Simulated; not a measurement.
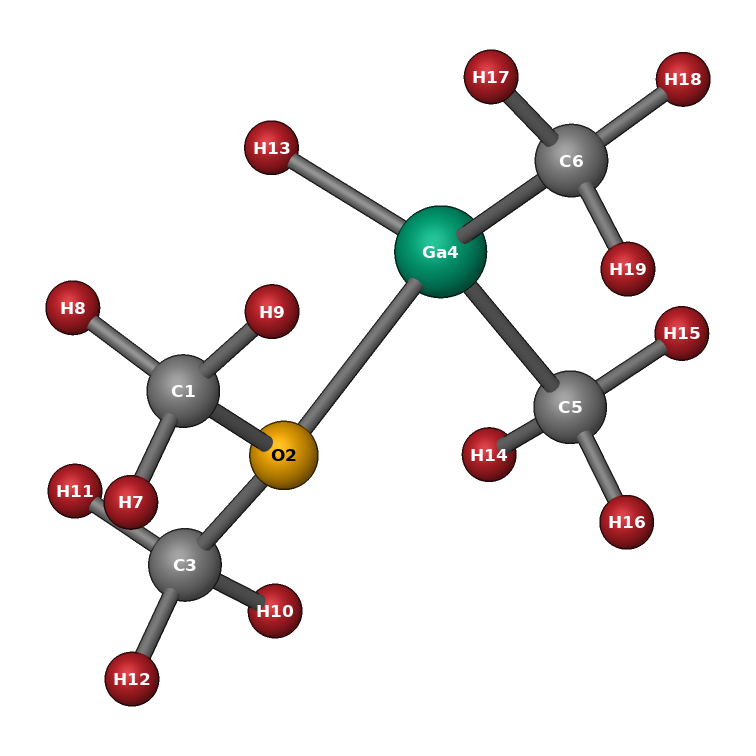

The questions are on Mulliken charges. The computed structure is the end point of a PBE-D4/def2-SVP optimisation. No frequency run is at hand to confirm it as a minimum. Properties computed with RKS PBE-D4/def2-SVP.

List the Mulliken charges.

```csv
atom,value (e)
C1,0.13
O2,−0.38
C3,0.13
Ga4,0.25
C5,−0.27
C6,−0.27
H7,0.04
H8,0.05
H9,0.07
H10,0.07
H11,0.05
H12,0.04
H13,−0.13
H14,0.04
H15,0.04
H16,0.04
H17,0.04
H18,0.04
H19,0.04
```

Mulliken values depend strongly on the basis set and can even reverse the polarity of a bond.

The run behind this (19 atoms in its input) took 17 s of wall time on one NVIDIA H100 GPU, with 2 threads (processor not recorded). The GPU was shared with other jobs. The program was a development build.
